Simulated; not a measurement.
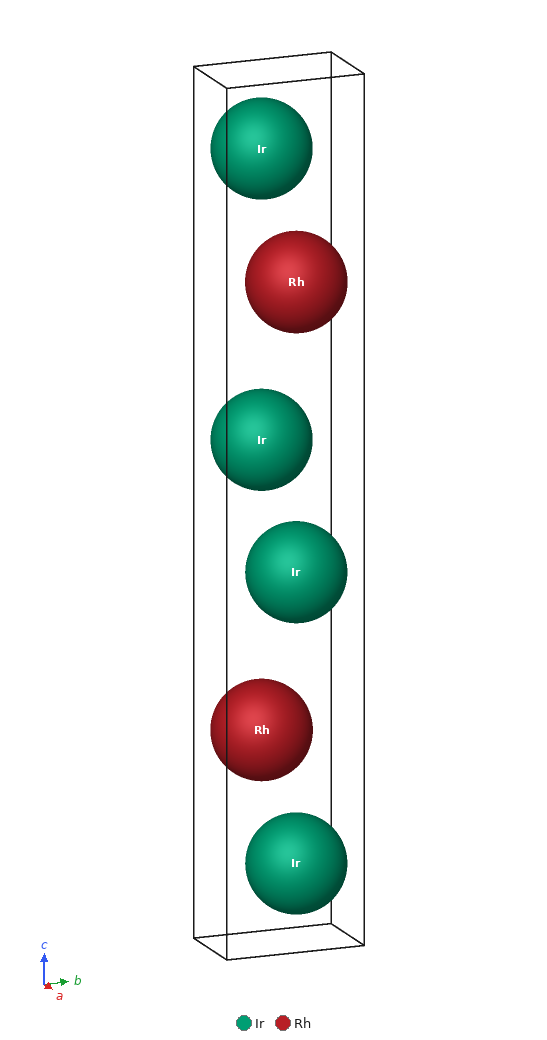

A spheres-only rendering, viewed slightly off an axis. The outline marks the conventional unit cell.

Ir$_{2}$Rh, space group P6_3/mmc (No. 194), a = 2.740 Å, b = 2.740 Å, c = 13.288 Å, α = 90.00°, β = 90.00°, γ = 120.00°. Origin of the cell: a structure type filled with these elements by a generator (whether the compound takes this form wasn't checked). Earlier steps of the study may have refined or changed the cell and positions. It was run through an electronic-structure code as a DFT input.

This one geometry was computed with an electronic-structure code (DFT, plane waves, PAW) at three levels of theory: PBE with spin-orbit coupling, PBE and r2SCAN.

Question: Which level gives the highest pressure at this volume, and what does that say about its equilibrium volume?

Answer: Highest: PBE with spin-orbit coupling (0.6 GPa), which points to the largest equilibrium volume. Lowest, with the smallest volume: r2SCAN (-7.0 GPa). Levels within 0.5 GPa of each other can't be told apart.

Question: How does the band gap change with the level of theory?

Answer: All levels give a metal.

Question: Collect the results in a table.

Answer:
| level | cutoff (eV) | k-mesh of the run's cell | gap (eV) | pressure (GPa) |
| --- | --- | --- | --- | --- |
| PBE with spin-orbit coupling | 420 | 18×18×4 | metal | 0.6 |
| PBE | 420 | 18×18×4 | metal | 0.0 |
| r2SCAN | 500 | 18×18×4 | metal | -7.0 |

Gaps are taken on the k-mesh, the band path or extra points of each run.

Wall-clock times with 6 atoms in the input: PBE single point, 92 s; r2SCAN single point, 2.1 min; PBE single point with spin-orbit coupling, 4.8 min. They ran on one thread of Intel Xeon 6975P-C (Granite Rapids). Launch command: `dft run input.yaml --threads 1 --pin off --max-ram 2560MiB --backend cpu --events-out ev --progress --plain --runs-dir out`. The times give a sense of scale, and aren't a controlled comparison. The hosts were shared with other jobs. The program was a development build.
